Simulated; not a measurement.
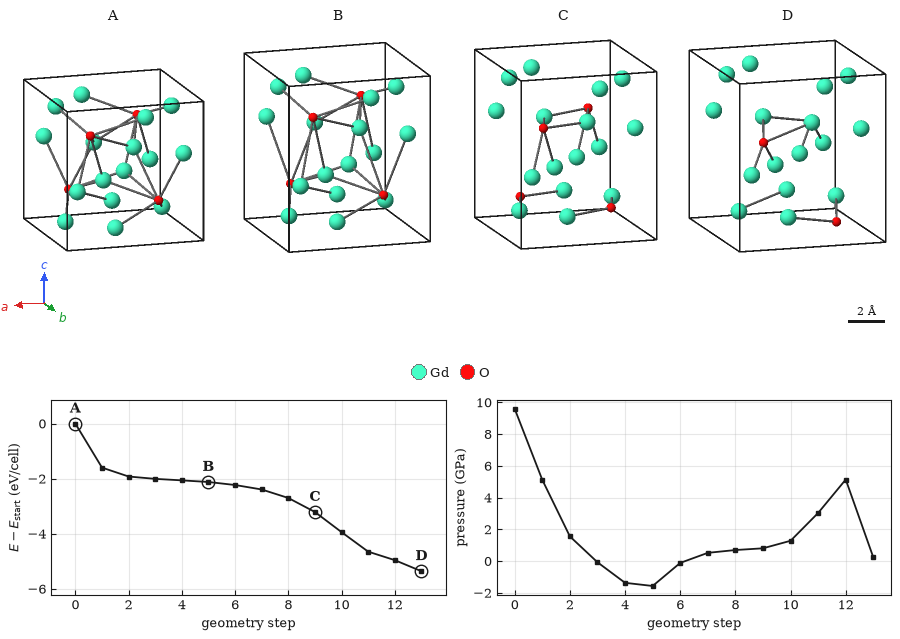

Frames of a relaxation of solid Gd4O (a generated structure, set up in F-43m) (coarse preliminary run), marked on the history of the run. Style: ball-and-stick. Shown: the conventional cell (4 times the calculation's cell), from a free direction. Lengths and directions refer to the drawn axes.

Level of theory: DFT PBE, scalar-relativistic, plane waves, PAW.

Input file:
```yaml
crystal:
  lattice:
    - [0.0, 4.07380347, 4.07380347]
    - [4.07380347, 0.0, 4.07380347]
    - [4.07380347, 4.07380347, 0.0]
  atoms:
    - { symbol: Gd, position: [0.6109446, 0.6109446, 0.6109446], spin: -7.0 }
    - { symbol: Gd, position: [0.6109446, 0.6109446, 0.16716621], spin: 7.0 }
    - { symbol: Gd, position: [0.6109446, 0.16716621, 0.6109446], spin: -7.0 }
    - { symbol: Gd, position: [0.16716621, 0.6109446, 0.6109446], spin: 7.0 }
    - { symbol: O, position: [0.25, 0.25, 0.25] }
basis:
  ecutwfc: 420
kpoints:
  mp_grid: { grid: [4, 4, 4] }
hamiltonian:
  xc: pbe
scf:
  occupations: { method: gaussian, width: 0.1 }
  lower_state_search: "off"
output:
  forces: true
  stress: true
  eigenvalues: true
  populations: true
magnetization:
  spin_polarized: true
relax:
  adjacent_minimum: "off"
  f_tol: 0.04
  max_steps: 70
  cell: { stress_tol: 0.4 }
```

Launched with:
```bash
dft run input.yaml --threads 1 --pin off --max-ram 2560MiB --backend cpu --events-out ev --progress --plain --runs-dir out
```

**Describe the path.**

The run was cut off at its time limit before the relaxation converged, so the last structure is only a point on the way. The largest move relative to the cell is that of O5, 1.62 Å along −c. By element the largest moves are O 1.62 Å, Gd 0.50 Å. Cell: a = b 8.148 → 8.632 Å (+5.9 %), c 8.148 → 9.840 Å (+20.8 %), γ 90.0° → 93.6°. Volume +35.3 %. Near-neighbour distances that change, for instance: Gd1–O5 3.349 → 5.859 Å, Gd2–O5 3.349 → 4.819 Å, Gd2–O5 (another image) 3.349 → 2.154 Å, Gd1–Gd2 2.557 → 3.178 Å. The space group (tolerance 0.01 Å) goes from F-43m (No. 216) to Imm2 (No. 44). Over 13 geometry steps the energy falls by 5.358 eV per cell of the calculation. Largest force component: 2.2 eV/Å at the start, 0.87 eV/Å at the end. Pressure: 9.59 GPa at the start and 0.24 GPa at the end. From step 0 to 5: Gd atoms move most (0.25 Å), volume +27.4 %, energy −2.118 eV per cell of the calculation. From step 5 to 9: O5 moves most (0.88 Å), volume −8.2 %, energy −1.090 eV per cell of the calculation. From step 9 to 13: O5 moves most (0.71 Å), volume +15.7 %, energy −2.150 eV per cell of the calculation.

```
step  E − E(0), meV/atom  largest force component, eV/Å  pressure, GPa  volume, Å³/atom
   0                0.00                         2.1776           9.59           27.043
   1             -319.16                         0.1672           5.12           28.535
   2             -383.84                         0.2575           1.56           31.771
   3             -400.86                         0.1188          -0.07           33.647
   4             -411.78                         0.1668          -1.36           34.816
   5             -423.64                         0.1735          -1.56           34.453
   6             -445.49                         0.2633          -0.11           32.195
   7             -477.96                         0.6180           0.52           31.629
   8             -539.71                         1.0529           0.70           31.575
   9             -641.54                         1.6856           0.81           31.618
  10             -787.64                         2.1680           1.29           31.686
  11             -929.40                         1.4872           3.04           31.808
  12             -991.05                         1.4328           5.14           33.491
  13            -1071.53                         0.8696           0.24           36.589
```

The PBE cell relaxation behind this (5 atoms in its input) was stopped at its time limit after 15 min of wall time on one thread of AMD EPYC 7R43 (Zen 3), with a peak memory of 0.6 GiB. The host was shared with other jobs. The program was a development build.
